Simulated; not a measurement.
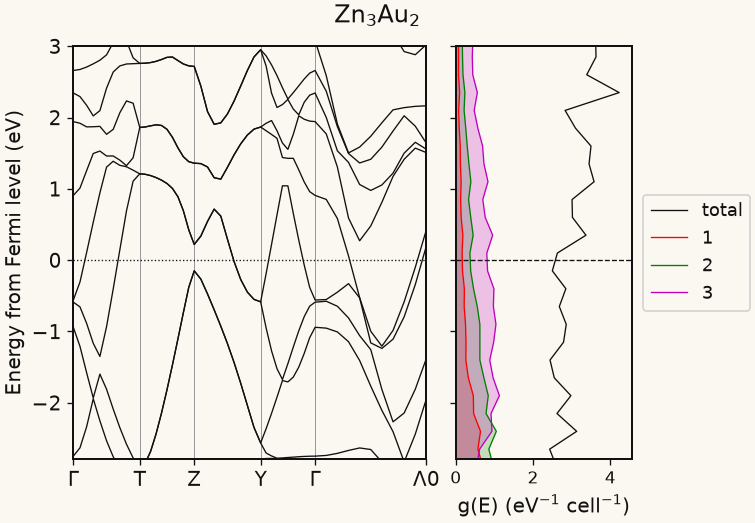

Band structure and density of states. Energies are counted from the Fermi level. The partial curves are projected on Löwdin-orthogonalised atomic shells; they sum to less than the total at higher energies, where shells without a projector contribute.

The material is Zn3Au2, space group Fdd2 (No. 43), 10 atoms in the cell, a structure borrowed from another compound.

Method: DFT with PBE, PAW plane waves, no spin polarisation, 9×6×5 k mesh.

### Assign each number in the legend. The candidates: Au 5d, Au 6s, Zn 4s.

1 is Au 5d; 2 is Au 6s; 3 is Zn 4s.

### Does this material conduct, going by its bands?

A metal: 3 bands cross the Fermi level along this path.

The structure was built from a prototype or by substitution, so it need not be a known phase. The atoms aren't at rest in this cell (largest force 6.9 eV/Å), so the relaxed material can differ. The cell is at 37 GPa in this functional. Spin-orbit coupling is left out, which matters for Au.

Run time: the run behind this (10 atoms in its input) needed 7.5 min of wall time on one thread (processor not recorded). The program was a development build.
